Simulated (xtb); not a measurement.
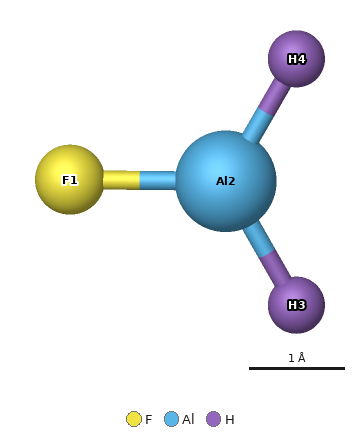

Fig. 1: The input geometry (ball-and-stick view, seen at a tilt; atoms are numbered from 1 in the order of the input). Sticks mark near contacts.

## AlH2F: geometry relaxation (part 1 of 2)

System: AlH2F, SMILES [F][AlH2].
Method: GFN2-xTB (xtb 6.7.1).

The geometry comes from this level: GFN2-xTB.

## Input file (input.xyz)
```
4

F     -0.34638    -0.01498     1.56524
Al     0.00831     0.00033    -0.03731
H     -0.38700    -1.19770    -0.89854
H      0.72507     1.21236    -0.62938
```

Hardware: 1 thread of Intel Xeon @ 2.50GHz (Skylake/Cascade Lake), 189 GiB of memory available, shared host.

Command:
```bash
xtb input.xyz -o vtight --chrg 0 > out.txt
```

## The program's output
```
* xtb version 6.7.1
   ID    Z sym.   atoms
    1    9 F      1
    2   13 Al     2
    3    1 H      3, 4

           -------------------------------------------------
          |                Calculation Setup                |
           -------------------------------------------------

          program call               : xtb input.xyz -o vtight --chrg 0
          coordinate file            : input.xyz
          omp threads                :                     1

           -------------------------------------------------
          |                 G F N 2 - x T B                 |
           -------------------------------------------------

      * Hamiltonian:
        H0-scaling (s, p, d)           1.850000    2.230000    2.230000
        zeta-weighting                 0.500000
      * Dispersion:
        s8                             2.700000
        a1                             0.520000
        a2                             5.000000
        s9                             5.000000
      * Repulsion:
        kExp                           1.500000    1.000000
        rExp                           1.000000
      * Coulomb:
        alpha                          2.000000
        third order                    shell-resolved
        anisotropic                    true
        a3                             3.000000
        a5                             4.000000
        cn-shift                       1.200000
        cn-exp                         4.000000
        max-rad                        5.000000

          ...................................................
          :                      SETUP                      :
          :.................................................:
          :  # basis functions                  16          :
          :  # atomic orbitals                  15          :
          :  # shells                            7          :
          :  # electrons                        12          :
          :  max. iterations                   250          :
          :  Hamiltonian                  GFN2-xTB          :
          :  restarted?                      false          :
          :  GBSA solvation                  false          :
          :  PC potential                    false          :
          :  electronic temp.          300.0000000     K    :
          :  accuracy                    1.0000000          :
          :  -> integral cutoff          0.2500000E+02      :
          :  -> integral neglect         0.1000000E-07      :
          :  -> SCF convergence          0.1000000E-05 Eh   :
          :  -> wf. convergence          0.1000000E-03 e    :
          :  Broyden damping             0.4000000          :
          :  net charge                          0          :
          :  unpaired electrons                  0          :
          ...................................................

 iter      E             dE          RMSdq      gap      omega  full diag
   1     -6.8772041 -0.687720E+01  0.278E+01    6.07       0.0  T
   2     -6.9300569 -0.528529E-01  0.166E+01    5.25       1.0  T
   3     -6.9314508 -0.139387E-02  0.236E+00    4.47       1.0  T
   4     -6.9394634 -0.801257E-02  0.194E+00    4.99       1.0  T
   5     -6.9396220 -0.158666E-03  0.980E-01    5.04       1.0  T
   6     -6.9398497 -0.227699E-03  0.305E-01    4.93       1.0  T
   7     -6.9398849 -0.351248E-04  0.147E-01    4.99       1.0  T
   8     -6.9399007 -0.158553E-04  0.270E-02    4.97       1.8  T
   9     -6.9399009 -0.214036E-06  0.579E-03    4.97       8.6  T
  10     -6.9399010 -0.419490E-07  0.638E-04    4.97      78.4  T
  11     -6.9399010 -0.185763E-09  0.113E-04    4.97     444.3  T

   *** convergence criteria satisfied after 11 iterations ***

         #    Occupation            Energy/Eh            Energy/eV
      -------------------------------------------------------------
         1        2.0000           -0.8225366             -22.3824
         2        2.0000           -0.5447017             -14.8221
         3        2.0000           -0.5244622             -14.2713
         4        2.0000           -0.5239243             -14.2567
         5        2.0000           -0.4870541             -13.2534
         6        2.0000           -0.4250965             -11.5675 (HOMO)
         7                         -0.2425580              -6.6003 (LUMO)
         8                         -0.2100293              -5.7152
         9                         -0.1796362              -4.8881
        10                         -0.1580530              -4.3008
        11                         -0.1211846              -3.2976
       ...                                ...                  ...
        15                          0.9455985              25.7310
      -------------------------------------------------------------
                  HL-Gap            0.1825385 Eh            4.9671 eV
             Fermi-level           -0.3338273 Eh           -9.0839 eV

 SCC (total)                   0 d,  0 h,  0 min,  0.005 sec
 SCC setup                      ...        0 min,  0.000 sec (  2.790%)
 Dispersion                     ...        0 min,  0.000 sec (  0.868%)
 classical contributions        ...        0 min,  0.000 sec (  0.409%)
 integral evaluation            ...        0 min,  0.001 sec ( 11.939%)
 iterations                     ...        0 min,  0.003 sec ( 62.321%)
 molecular gradient             ...        0 min,  0.001 sec ( 17.894%)
 printout                       ...        0 min,  0.000 sec (  3.426%)

         :::::::::::::::::::::::::::::::::::::::::::::::::::::
         ::                     SUMMARY                     ::
         :::::::::::::::::::::::::::::::::::::::::::::::::::::
         :: total energy              -6.910999461166 Eh    ::
         :: gradient norm              0.000105432986 Eh/a0 ::
         :: HOMO-LUMO gap              4.967126239537 eV    ::
         ::.................................................::
         :: SCC energy                -6.939900938402 Eh    ::
         :: -> isotropic ES            0.036944203304 Eh    ::
         :: -> anisotropic ES          0.004826293417 Eh    ::
         :: -> anisotropic XC         -0.006989605667 Eh    ::
         :: -> dispersion             -0.000968959060 Eh    ::
         :: repulsion energy           0.028901477235 Eh    ::
         :: add. restraining           0.000000000000 Eh    ::
         :: total charge               0.000000000000 e     ::
         :::::::::::::::::::::::::::::::::::::::::::::::::::::

      -----------------------------------------------------------
     |                   =====================                   |
     |                        A N C O P T                        |
     |                   =====================                   |
     |               Approximate Normal Coordinate               |
     |                Rational Function Optimizer                |
      -----------------------------------------------------------
      -----------------------------------------------------------
     |                   =====================                   |
     |                        A N C O P T                        |
     |                   =====================                   |
     |               Approximate Normal Coordinate               |
     |                Rational Function Optimizer                |
      -----------------------------------------------------------

          ...................................................
          :                      SETUP                      :
          :.................................................:
          :   optimization level         verytight          :
          :   max. optcycles                   200          :
          :   ANC micro-cycles                  20          :
          :   degrees of freedom                 6          :
          :.................................................:
          :   RF solver                   davidson          :
          :   write xtbopt.log                true          :
          :   linear?                        false          :
          :   energy convergence         0.1000000E-06 Eh   :
          :   grad. convergence          0.2000000E-03 Eh/α :
          :   maxmium RF displ.          1.0000000          :
          :   Hlow (freq-cutoff)         0.1000000E-01      :
          :   Hmax (freq-cutoff)         5.0000000          :
          :   S6 in model hess.         20.0000000          :
          ...................................................

generating ANC from exact Hessian ...
Using Lindh-Hessian (1995)
 Shifting diagonal of input Hessian by    1.0206848414572867E-002
 Lowest  eigenvalues of input Hessian
    0.010000    0.000000    0.000000    0.000000    0.000000    0.000000
    0.000000    0.041196    0.061413    0.236037    0.515953    1.456549
 Highest eigenvalues
    0.000000    0.041196    0.061413    0.236037    0.515953    1.456549

........................................................................
.............................. CYCLE    1 ..............................
........................................................................

 iter      E             dE          RMSdq      gap      omega  full diag
   1     -6.9399010 -0.693990E+01  0.168E-05    4.97       0.0  T
   2     -6.9399010 -0.137668E-12  0.809E-06    4.97    6177.9  T
   3     -6.9399010  0.532907E-14  0.253E-06    4.97   19795.0  T
     SCC iter.                  ...        0 min,  0.001 sec
     gradient                   ...        0 min,  0.001 sec
 * total energy  :    -6.9109995 Eh     change       -0.7007728E-11 Eh
   gradient norm :     0.0001052 Eh/α   predicted     0.0000000E+00 (-100.00%)
   displ. norm   :     0.0008153 α      lambda       -0.2082536E-07
   maximum displ.:     0.0007785 α      in ANC's #2, #4, #6, ...

   *** GEOMETRY OPTIMIZATION CONVERGED AFTER 1 ITERATIONS ***

------------------------------------------------------------------------
 total energy gain   :        -0.0000000 Eh       -0.0000 kcal/mol
 total RMSD          :         0.0000000 a0        0.0000 Å
 total power (kW/mol):        -0.0000000 (step)   -0.0000 (real)
------------------------------------------------------------------------
```

The xtb run behind this (4 atoms in its input) took 0.095 s of wall time on one thread of Intel Xeon at 2.5 GHz (Skylake/Cascade Lake). The machine was shared with other jobs.
